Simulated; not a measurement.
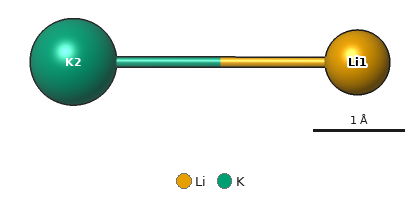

Figure 1. The structure (ball-and-stick view, seen on its broad side; atoms are numbered from 1 in the order of the input). Sticks mark near contacts. Bond lengths as drawn: K–Li 3.13 Å.

Single-point calculation of KLi

- system: KLi
- method: RPA (PBE)/def2-SVP, RKS

## The input
```yaml
basis:
  gaussian:
    orbitals: def2-SVP
crystal:
  periodic: [false, false, false]
  atoms:
    - {symbol: Li, position_ang: [0.493570, 2.244990, 0.008180]}
    - {symbol: K, position_ang: [2.620120, 0.056690, 0.703140]}
magnetization:
  spin_polarized: false
hamiltonian:
  xc: {name: PBE}
correlation:
  method: rpa
  frozen_orbitals: {K: 5, Li: 0}
```

Hardware: 1 thread of Intel Xeon @ 2.70GHz, 189 GiB of memory available, shared host.

Run as:
```bash
dft run in.yaml --threads 1 --pin off --max-ram 2610MiB --events-out events.jsonl --progress --plain --runs-dir runs
```

## Output
```
Functional definition: PBE
  name "PBE"
  parameter kappa = 0.804
  parameter beta = 0.06672455060314922
  exchange = pbe_x(kappa = kappa, mu = beta*pi^2/3)
  correlation = pbe_c(beta = beta)
357 factors; integrals over basis functions are off by at most 1.9e-4 eV
mean field evaluation 1: about -16519.4311 eV, gradient 6.6e0 eV
mean field evaluation 2: about -16519.4179 eV, gradient 6.6e0 eV
mean field evaluation 4: about -16519.7146 eV, gradient 1.8e0 eV
mean field evaluation 8: about -16519.7843 eV, gradient 1.2e-2 eV
mean field evaluation 16: about -16519.7843 eV, gradient 9.8e-8 eV
mean field -16519.78433006 eV, -607.0908766175 hartree, gradient 5.2e-7 eV, S^2 0.000000; 0 other end points of the search recorded, 0 dependent functions left out
5 core orbitals not correlated: weight in the atoms' cores, before any rotation towards them, 1.000 or more for the frozen orbitals, at most 0.000 for the correlated occupied ones
reference -16503.60679633 eV, -606.4963632186 hartree; 6, 6 occupied and 22, 22 virtual orbitals, 357 factors
Total energy: -16507.10394849 eV, -606.6248811902 hartree
```

## Results in brief

```csv
quantity,value
outcome,converged
total energy,−606.624881 hartree
SCF energy,−607.090878 hartree
correlation energy,−0.128518 hartree
basis functions,33
SCF solution under orbital rotations,stable
wall time,1.7 s
peak memory,0.1 GiB
```
